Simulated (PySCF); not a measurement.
EPR calculation, with input and output: Si3H6O3F

The run: EPR calculation of Si3H6O3F, multiplicity 2, SMILES [O][Si](F)(O[SiH3])O[SiH3]. Method and program: UKS B3LYP, IGLO-III on F O Si, pcH-1 on H, non-relativistic, mean-field spin-orbit, GIAO (PySCF 2.14.0).

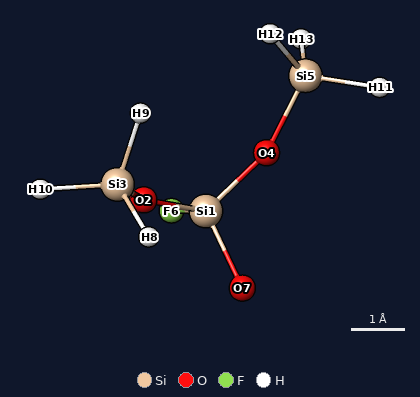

**Figure 1.** The structure (ball-and-stick view, seen at a tilt; atoms are numbered from 1 in the order of the input).

**The input**
```
{"job": {"kind": "epr"}, "charge": 0, "multiplicity": 2}
Si    -0.936731    -0.110679    -1.091560
O     -0.775699    -1.326976    -0.034215
Si     0.190572    -2.335787     0.874857
O     -0.087612     1.218257    -0.744833
Si     0.621401     2.439594     0.130742
F     -2.489802     0.285327    -1.141019
O     -0.408297    -0.687393    -2.569532
H      1.165923    -3.031573    -0.011706
H      0.923675    -1.523981     1.889218
H     -0.690092    -3.325661     1.550394
H      1.745174     2.997652    -0.669761
H      1.137856     1.882796     1.414851
H     -0.386149     3.501109     0.409298
```

The first line tells a small driver script what to run in PySCF; the rest is the geometry in Å.

Hardware: 1 CPU thread, shared host.

Launch command:
```bash
OMP_NUM_THREADS=1 python <driver script> task.json out
```

**The program's output**
```
UKS, coarse grid
  cycle   1  E = -1197.38182183  |g| = 1.17e+00
  cycle   2  E = -1186.44483090  |g| = 2.96e+00
  cycle   3  E = -1197.30721953  |g| = 1.15e+00
  cycle   4  E = -1197.79711683  |g| = 4.37e-01
  cycle   5  E = -1198.00733791  |g| = 2.84e-01
  cycle   6  E = -1198.03471377  |g| = 2.10e-01
  cycle   7  E = -1198.04761733  |g| = 1.39e-01
  cycle   8  E = -1198.05696894  |g| = 5.36e-02
  cycle   9  E = -1198.05857019  |g| = 1.53e-02
  cycle  10  E = -1198.05866841  |g| = 5.14e-03
  cycle  11  E = -1198.05867932  |g| = 2.18e-03
  cycle  12  E = -1198.05868294  |g| = 9.89e-04
UKS, final grid
  cycle   1  E = -1198.05867752  |g| = 1.30e-03
  cycle   2  E = -1198.05867877  |g| = 1.96e-03
  cycle   3  E = -1198.05868059  |g| = 5.11e-04
  cycle   4  E = -1198.05868160  |g| = 4.82e-04
  cycle   5  E = -1198.05868646  |g| = 4.43e-04
  cycle   6  E = -1198.05869581  |g| = 3.51e-04
  cycle   7  E = -1198.05870591  |g| = 3.13e-04
  cycle   8  E = -1198.05870735  |g| = 2.02e-04
  cycle   9  E = -1198.05870803  |g| = 1.50e-04
  cycle  10  E = -1198.05870896  |g| = 1.49e-04
  cycle  11  E = -1198.05870900  |g| = 5.48e-05
  cycle  12  E = -1198.05870900  |g| = 1.10e-05
E = -1198.05870900 Eh   <S^2> = 0.7529 (exact 0.7500)
g shifts (ppm)      1          2          3
  rmc          -295       -295       -295
  gc             -7         47         44
  oz_so         525       8767      50726
  total         224       8520      50475
hyperfine (MHz)  atom isotope    a_iso     a_fc   dipolar eigenvalues
    0  29Si      43.83      43.83     -1.51     -0.29      1.80
    1   17O      -6.61      -6.61    -15.90      7.85      8.04
    2  29Si       1.97       1.97     -0.72      0.25      0.47
    3   17O      -8.46      -8.46     -8.71      4.11      4.60
    4  29Si       0.74       0.74     -1.05      0.47      0.58
    5   19F     -11.11     -11.11     -7.30     -4.07     11.37
    6   17O     -38.43     -38.43   -264.19    131.03    133.16
    7    1H       1.82       1.82     -1.54     -1.34      2.87
    8    1H       3.78       3.78     -0.87     -0.75      1.62
    9    1H       0.20       0.20     -0.84     -0.77      1.61
   10    1H       0.68       0.68     -0.87     -0.78      1.66
   11    1H       3.46       3.46     -0.75     -0.57      1.32
   12    1H       0.48       0.48     -0.70     -0.60      1.30
```

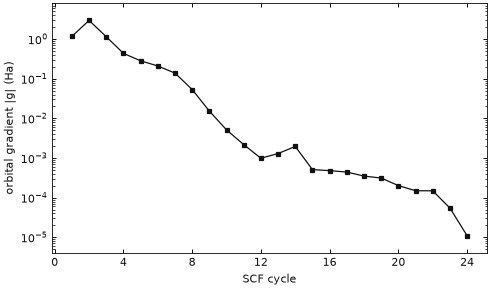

**Figure 2.** Convergence of the self-consistent field: orbital gradient |g| against the SCF cycle. All cycles printed in the log are drawn one after another.

**Key numbers**

- outcome: converged
- total energy: −1198.058709 hartree
- ⟨S²⟩: 0.753
- isotropic g: 2.0221
- wall time: 81 s
- peak memory: 1.3 GiB

**Remarks**

Checks after the run noted: orbitally degenerate or nearly so: second-order g, spin-orbit hyperfine and D do not apply.

Hardware: one thread of Intel Xeon 6975P-C. The machine was shared with other jobs.
